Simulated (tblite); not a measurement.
# One shape, several levels: SiH3Br (SMILES [SiH3]Br)

Aim: a comparison of 3 runs (GFN2-xTB, GFN1-xTB, IPEA1-xTB) of SiH3Br. The job is set up through a Python script.

The calculation is run with tblite 0.8.0.

10 further runs of the same task are left out: 10 set aside as unsound or not needed.

**1. The system as given**

SiH3Br: 5 atoms, total charge 0, spin state singlet. SMILES: `[SiH3]Br`. The Si1–H4 distance was set to 1.925 Å, away from the relaxed value.

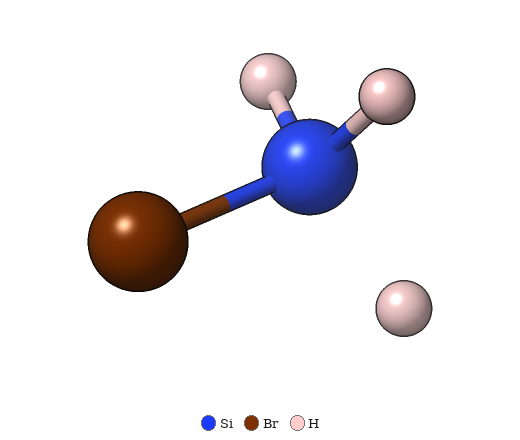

The structure, seen from a chosen angle (silicon blue, bromine brown, hydrogen pink).

**2. Energy and gradient at GFN2-xTB (run 1)**

File calc.py:

```python
"""GFN2-xTB energy and gradient"""
import json
import numpy as np
from tblite.interface import Calculator

symbols = ["Si", "Br", "H", "H", "H"]
numbers = np.array([14, 35, 1, 1, 1])
positions = np.array([
    [-0.003994, 0.292314, 0.304465],
    [1.996446, -0.468916, 0.890935],
    [-0.921124, 0.131044, 1.455535],
    [-0.625550, -0.731350, -1.202270],
    [0.127916, 1.721774, -0.057925],
]) / 0.5291772  # angstrom to bohr

calc = Calculator("GFN2-xTB", numbers, positions, charge=0, uhf=0)
calc.set("accuracy", 0.1)
result = calc.singlepoint()

print(f"total energy: {result.get('energy'):.8f} Eh")
eps = np.atleast_2d(result.get("orbital-energies")) * 27.211386
occ = np.atleast_2d(result.get("orbital-occupations"))
filled = occ.sum(axis=0) if eps.shape[0] == 1 else occ[0]
homo = np.nonzero(filled > 0.5)[0].max()
print(f"HOMO {eps[0, homo]:.4f} eV")
if homo + 1 < eps.shape[1]:
    print(f"LUMO {eps[0, homo + 1]:.4f} eV, gap {eps[0, homo + 1] - eps[0, homo]:.4f} eV")
mu = result.get("dipole") * 2.541746
print(f"dipole: {np.linalg.norm(mu):.4f} D, components " + " ".join(f"{c:.4f}" for c in mu))
q = result.get("charges")
g = result.get("gradient")
print("atom     charge      dE/dx        dE/dy        dE/dz   (Eh/bohr)")
for i, s in enumerate(symbols):
    print(f"{s:<2}{i + 1:<3} {q[i]:9.4f} {g[i, 0]:12.7f} {g[i, 1]:12.7f} {g[i, 2]:12.7f}")
print(f"gradient norm {np.linalg.norm(g):.6f} Eh/bohr")
out = {k: np.asarray(result.get(k)).tolist() for k in ("energy", "gradient", "charges", "dipole", "orbital-energies", "orbital-occupations")}
out.update(symbols=symbols, positions=(positions * 0.529177210903).tolist())
json.dump(out, open("results.json", "w"))
```

The run is started by

```sh
python calc.py
```

What it wrote:

```text
------------------------------------------------------------
  cycle        total energy    energy error   density error
------------------------------------------------------------
      1     -7.163574072807  -7.1871592E+00   3.8657023E-01
      2     -7.332302987811  -1.6872892E-01   1.3783309E-01
      3     -7.352300885848  -1.9997898E-02   1.0342967E-01
      4     -7.347078358878   5.2225270E-03   8.1288866E-02
      5     -7.353855451625  -6.7770927E-03   4.3198744E-02
      6     -7.357873496645  -4.0180450E-03   2.2371289E-02
      7     -7.358853876074  -9.8037943E-04   1.6908904E-02
      8     -7.357614173051   1.2397030E-03   2.6041368E-02
      9     -7.358828670701  -1.2144977E-03   8.0986943E-03
     10     -7.358940518245  -1.1184754E-04   1.7298454E-03
     11     -7.358943545589  -3.0273436E-06   2.5767099E-04
     12     -7.358943613871  -6.8282537E-08   1.8783855E-04
     13     -7.358943656561  -4.2689670E-08   1.4218091E-04
     14     -7.358943684478  -2.7916657E-08   5.9742556E-05
     15     -7.358943691044  -6.5660686E-09   1.7641233E-05
     16     -7.358943691724  -6.8059425E-10   7.6491136E-06
     17     -7.358943691897  -1.7254020E-10   2.9298936E-07
------------------------------------------------------------

 total:                                   0.004 sec
total energy: -7.35894369 Eh
HOMO -11.5156 eV
LUMO -6.7914 eV, gap 4.7242 eV
dipole: 4.4662 D, components -3.8828 2.1680 -0.4126
atom     charge      dE/dx        dE/dy        dE/dz   (Eh/bohr)
Si1      0.5099    0.0205160    0.0154919    0.0305008
Br2     -0.1873    0.0067221   -0.0018236    0.0027424
H 3     -0.0802   -0.0075419    0.0020886    0.0084108
H 4     -0.1621   -0.0182908   -0.0271489   -0.0412124
H 5     -0.0802   -0.0014055    0.0113920   -0.0004416
gradient norm 0.068420 Eh/bohr
```

Run time: 0.28 s. Hardware: 1 thread of Arm Neoverse N1, shared host.

**3. Energy and forces at GFN1-xTB (run 2)**

File script.py:

```python
"""GFN1-xTB energy and gradient"""
import json
import numpy as np
from tblite.interface import Calculator
from tblite.interface import symbols_to_numbers

geometry = """
Si    -0.003994     0.292314     0.304465
Br     1.996446    -0.468916     0.890935
H     -0.921124     0.131044     1.455535
H     -0.625550    -0.731350    -1.202270
H      0.127916     1.721774    -0.057925
"""
lines = [l.split() for l in geometry.strip().splitlines()]
symbols = [l[0] for l in lines]
numbers = np.array(symbols_to_numbers(symbols))
positions = np.array([l[1:4] for l in lines], float) / 0.529177210903

xtb = Calculator("GFN1-xTB", numbers, positions, charge=0, uhf=0)
xtb.set("accuracy", 0.1)
wfn = xtb.singlepoint()

print(f"total energy: {wfn.get('energy'):.8f} Eh")
eps = np.atleast_2d(wfn.get("orbital-energies")) * 27.211386
occ = np.atleast_2d(wfn.get("orbital-occupations"))
filled = occ.sum(axis=0) if eps.shape[0] == 1 else occ[0]
homo = np.nonzero(filled > 0.5)[0].max()
print("  MO   occupation   energy/eV")
for i in range(max(0, homo - 4), min(eps.shape[1], homo + 5)):
    print(f"{i + 1:4d} {filled[i]:10.4f} {eps[0, i]:12.4f}")
mu = wfn.get("dipole") * 2.541746
print(f"Dipole moment: {np.linalg.norm(mu):.4f} D, components " + " ".join(f"{c:.4f}" for c in mu))
q = wfn.get("charges")
g = wfn.get("gradient")
print("atom     charge      dE/dx        dE/dy        dE/dz   (Eh/bohr)")
for i, s in enumerate(symbols):
    print(f"{s:<2}{i + 1:<3} {q[i]:9.4f} {g[i, 0]:12.7f} {g[i, 1]:12.7f} {g[i, 2]:12.7f}")
print(f"gradient norm {np.linalg.norm(g):.6f} Eh/bohr")
out = {k: np.asarray(wfn.get(k)).tolist() for k in ("energy", "gradient", "charges", "dipole", "orbital-energies", "orbital-occupations")}
out.update(symbols=symbols, positions=(positions * 0.529177210903).tolist())
json.dump(out, open("results.json", "w"))
```

The run is started by

```sh
python script.py
```

What it wrote:

```text
------------------------------------------------------------
  cycle        total energy    energy error   density error
------------------------------------------------------------
      1     -7.361268549618  -7.3931874E+00   3.2951147E-01
      2     -7.376818377817  -1.5549828E-02   1.8310225E-01
      3     -7.372732053283   4.0863245E-03   6.9260050E-02
      4     -7.378704551058  -5.9724978E-03   2.3699613E-02
      5     -7.379347506318  -6.4295526E-04   6.4166462E-03
      6     -7.379393066616  -4.5560297E-05   3.9228909E-03
      7     -7.379410484238  -1.7417622E-05   1.1768020E-03
      8     -7.379412280310  -1.7960720E-06   1.7695541E-04
      9     -7.379412320199  -3.9889890E-08   4.1008149E-05
     10     -7.379412322414  -2.2143531E-09   2.2143032E-07
------------------------------------------------------------

 total:                                   0.004 sec
total energy: -7.37941232 Eh
  MO   occupation   energy/eV
   3     2.0000     -13.0317
   4     2.0000     -12.9830
   5     2.0000     -12.7486
   6     2.0000     -12.3892
   7     2.0000     -11.9320
   8     0.0000      -5.8770
   9     0.0000      -5.8643
  10     0.0000      -5.0493
  11     0.0000      -3.4050
Dipole moment: 1.3825 D, components -0.7849 1.0124 0.5200
atom     charge      dE/dx        dE/dy        dE/dz   (Eh/bohr)
Si1      0.3022    0.0222501    0.0191174    0.0355135
Br2     -0.0561   -0.0023356    0.0018488    0.0003241
H 3     -0.0630   -0.0044497    0.0005667    0.0111390
H 4     -0.1202   -0.0183231   -0.0331796   -0.0475733
H 5     -0.0630    0.0028583    0.0116466    0.0005967
gradient norm 0.078224 Eh/bohr
```

Wall time 0.28 s (1 thread of Arm Neoverse N1, shared host).

**4. Energy and forces at IPEA1-xTB (run 3)**

File script.py:

```python
# IPEA1-xTB energy and gradient
import json
import numpy as np
from tblite.interface import Calculator
from tblite.interface import symbols_to_numbers

geometry = """
Si    -0.003994     0.292314     0.304465
Br     1.996446    -0.468916     0.890935
H     -0.921124     0.131044     1.455535
H     -0.625550    -0.731350    -1.202270
H      0.127916     1.721774    -0.057925
"""
lines = [l.split() for l in geometry.strip().splitlines()]
symbols = [l[0] for l in lines]
numbers = np.array(symbols_to_numbers(symbols))
positions = np.array([l[1:4] for l in lines], float) / 0.5291772

calc = Calculator("IPEA1-xTB", numbers, positions, charge=0, uhf=0)
calc.set("verbosity", 0)
calc.set("accuracy", 0.1)
calc.add("spin-polarization", 1.0)
result = calc.singlepoint()

print(f"Total energy: {result.get('energy') * 2625.4996:.8f} kJ/mol")
eps = np.atleast_2d(result.get("orbital-energies")) * 27.211386
occ = np.atleast_2d(result.get("orbital-occupations"))
filled = occ.sum(axis=0) if eps.shape[0] == 1 else occ[0]
homo = np.nonzero(filled > 0.5)[0].max()
print(f"HOMO {eps[0, homo]:.4f} eV")
if homo + 1 < eps.shape[1]:
    print(f"LUMO {eps[0, homo + 1]:.4f} eV, gap {eps[0, homo + 1] - eps[0, homo]:.4f} eV")
mu = result.get("dipole") * 2.541746
print(f"Dipole moment: {np.linalg.norm(mu):.4f} D, components " + " ".join(f"{c:.4f}" for c in mu))
q = result.get("charges")
g = result.get("gradient")
print("atom     charge      dE/dx        dE/dy        dE/dz   (Eh/bohr)")
for i, s in enumerate(symbols):
    print(f"{s:<2}{i + 1:<3} {q[i]:9.4f} {g[i, 0]:12.7f} {g[i, 1]:12.7f} {g[i, 2]:12.7f}")
print(f"gradient norm {np.linalg.norm(g):.6f} Eh/bohr")
out = {k: np.asarray(result.get(k)).tolist() for k in ("energy", "gradient", "charges", "dipole", "orbital-energies", "orbital-occupations")}
out.update(symbols=symbols, positions=(positions * 0.529177210903).tolist())
json.dump(out, open("results.json", "w"))
```

The run is started by

```sh
python script.py
```

What it wrote:

```text
Total energy: -19690.76714908 kJ/mol
HOMO -12.2059 eV
LUMO -6.0231 eV, gap 6.1829 eV
Dipole moment: 1.4445 D, components -0.8782 1.0397 0.4841
atom     charge      dE/dx        dE/dy        dE/dz   (Eh/bohr)
Si1      0.2096    0.0187278    0.0231538    0.0373141
Br2     -0.0264    0.0142513   -0.0041341    0.0055326
H 3     -0.0523   -0.0122933   -0.0002040    0.0215783
H 4     -0.0786   -0.0246483   -0.0432595   -0.0625519
H 5     -0.0523    0.0039625    0.0244438   -0.0018731
gradient norm 0.100773 Eh/bohr
```

It took 0.23 s on 1 thread of Arm Neoverse N1, shared host.

**5. Overview of the runs**

```csv
run,level,spin polarization,energy (Eh),dipole moment (D),HOMO energy (eV),LUMO energy (eV),wall time
1,GFN2-xTB,–,-7.358944,4.47,-11.52,-6.79,0.28 s
2,GFN1-xTB,–,-7.379412,1.38,-11.93,-5.88,0.28 s
3,IPEA1-xTB,1,-7.499817,1.44,-12.21,-6.02,0.23 s
```

**6. Summary of results**

| quantity | value |
| --- | --- |
| run 3: total energy | -7.49982 Eh |
| run 3: dipole moment | 1.44 D |
| run 3: HOMO energy | -12.21 eV |
| run 3: LUMO energy | -6.02 eV |
| run 3: HOMO–LUMO gap | 6.18 eV |
| run 3: largest force on an atom | 4.111 eV/Å |

In words: The dipole moment (its size) runs from 1.38 D (GFN1-xTB) to 4.47 D (GFN2-xTB). The HOMO–LUMO gap runs from 4.72 eV (GFN2-xTB) to 6.18 eV (IPEA1-xTB). Force-field and semi-empirical energies have zeros of their own, so their totals don't compare. All runs together took 0.79 s, the longest 0.28 s.
